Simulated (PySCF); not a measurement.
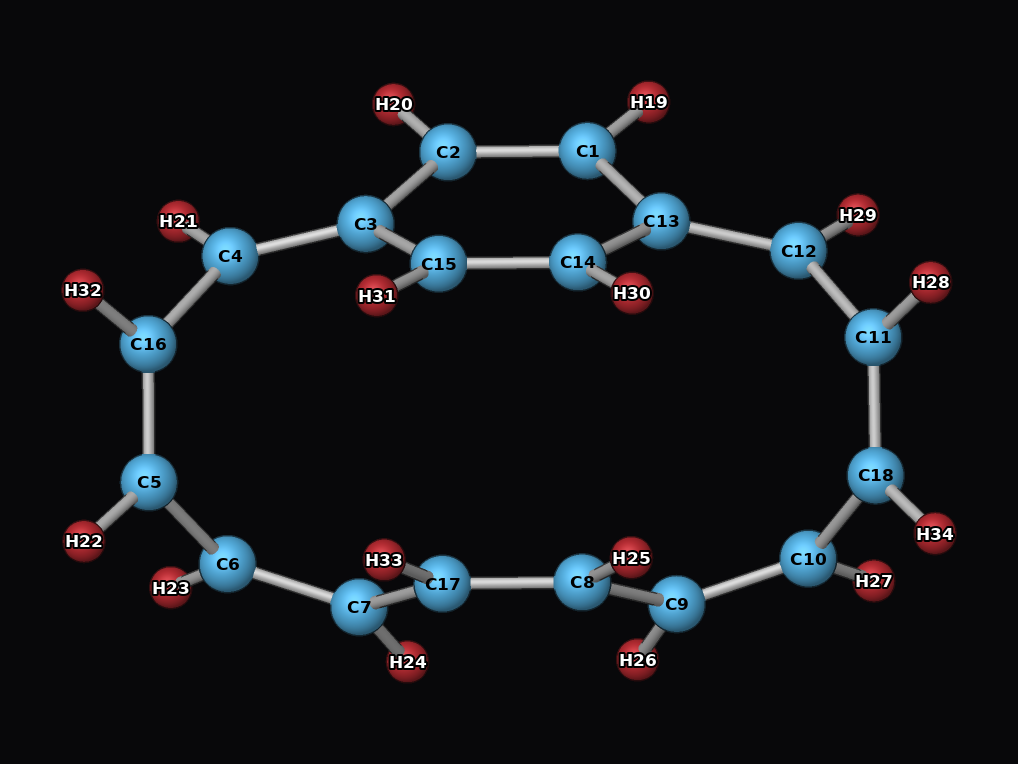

The questions are on isotropic NMR shieldings of the C atoms. The computed structure is the end point of a GFN2-xTB optimisation. No frequency run is at hand to confirm it as a minimum. Level of theory: GIAO KT3/pcSseg-1 NMR shielding, non-relativistic, gas phase (PySCF 2.14.0).

Give the isotropic NMR shieldings of the C atoms atom by atom.

| atom | σ (ppm) |
| --- | --- |
| C1 | 60.8 |
| C2 | 60.7 |
| C3 | 51.8 |
| C4 | 63.2 |
| C5 | 55.2 |
| C6 | 60.3 |
| C7 | 60.8 |
| C8 | 56.3 |
| C9 | 60.7 |
| C10 | 60.2 |
| C11 | 55.3 |
| C12 | 63.3 |
| C13 | 51.9 |
| C14 | 58.9 |
| C15 | 58.9 |
| C16 | 55.3 |
| C17 | 56.4 |
| C18 | 55.2 |

Run time: the KT3/pcSseg-1 NMR shielding run behind this (34 atoms in its input) needed 73 s of wall time on one thread of Arm Neoverse N1, with a peak memory of 0.64 GiB. The host was shared with other jobs, which can slow a run.
